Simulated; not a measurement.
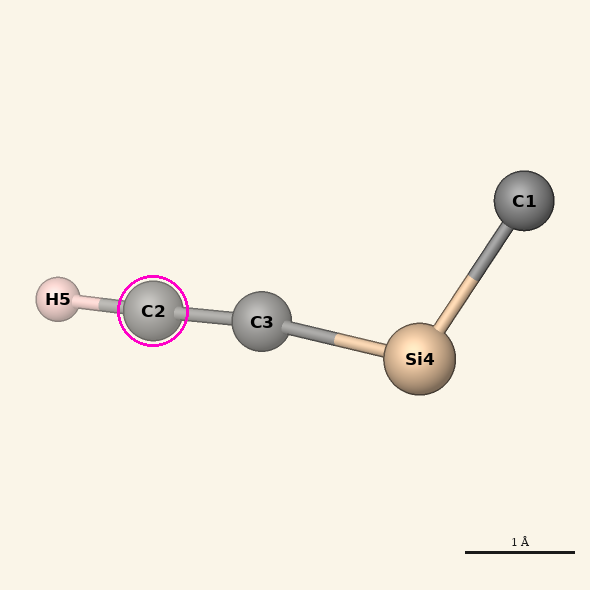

Orthographic view. Depth is shown by fading: the farther an atom, the more it takes the colour of the background. Charge 0, doublet. The computed structure is the end point of a PBE0-D4/def2-TZVP optimisation. No frequency run is at hand to confirm it as a minimum.

### Which atoms are bonded to the circled atom?

The circled atom is C2; it is bonded to C3, H5.

### Which two atoms are farthest apart in space?

C1 and H5, 5.12 Å.

### Which atom is farthest from the viewer?

H5, 1.3 Å behind the mean position.

### What is the shortest path along bonds from the circled atom to C1?

C2–C3–Si4–C1, 3 bonds; through space the two are 4.11 Å apart.

Time and hardware: the PBE0-D4/def2-TZVP run behind this (5 atoms in its input) needed 1.9 min (wall time) on 2 threads of AMD EPYC 7R43. The host was shared, and the program was a development build.
